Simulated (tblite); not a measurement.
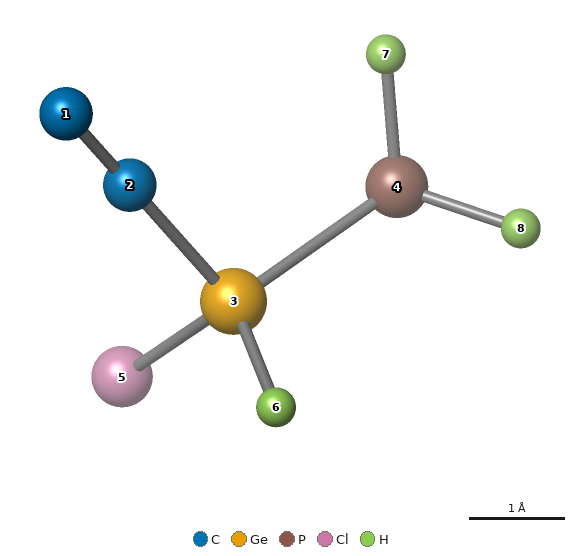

This is the input geometry for a relaxation of C2H3ClGeP (multiplicity 2). Style: ball-and-stick. Shown at a tilt.

Level of theory: GFN2-xTB geometry optimisation, gas phase (tblite).

```xyz
8

C    -1.5501    2.4735    0.0316
C    -1.1958    1.3429    0.0763
Ge   -0.6274   -0.4723    0.1911
P     1.5532   -0.5158   -0.4532
Cl   -1.7777   -1.6343   -1.2436
H    -0.8606   -0.9638    1.6289
H     2.0200    0.7802   -0.8433
H     2.4475   -1.0010    0.5878
```

What does the optimiser find from here?

Over 91 geometry steps the energy falls by 0.699 eV. H8 moves most after the best rigid fit: 1.32 Å. Largest moves by element: H 1.32 Å, P 0.47 Å, C 0.38 Å, Cl 0.33 Å, Ge 0.13 Å. Near-neighbour distances that change, for instance: P4–H8 1.456 → 1.391 Å, Ge3–Cl5 2.175 → 2.111 Å, Ge3–P4 2.274 → 2.334 Å, P4–H7 1.432 → 1.392 Å. Among the angles between lasting bonds that change: Ge3–P4–H8 113.1° → 92.6°, Ge3–P4–H7 111.9° → 91.8°, H7–P4–H8 107.2° → 92.7°.

The structure at the end:

```xyz
8

C    -1.3203    2.4661    0.3364
C    -0.9780    1.3201    0.2570
Ge   -0.5347   -0.5666    0.1737
P     1.7610   -0.8263   -0.1604
Cl   -1.6307   -1.4005   -1.4258
H    -1.0781   -1.2011    1.4629
H     1.7247   -0.0478   -1.3142
H     2.0652    0.2655    0.6458
```

The end point in the same view:

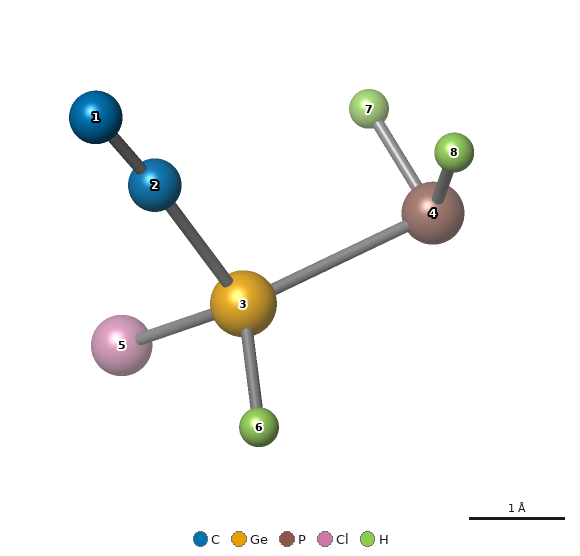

Cost: the GFN2-xTB geometry optimisation behind this (8 atoms in its input) took 0.44 s (wall time) on one thread of Arm Neoverse V2, with a peak memory of 0.18 GiB. The host was shared with other jobs.
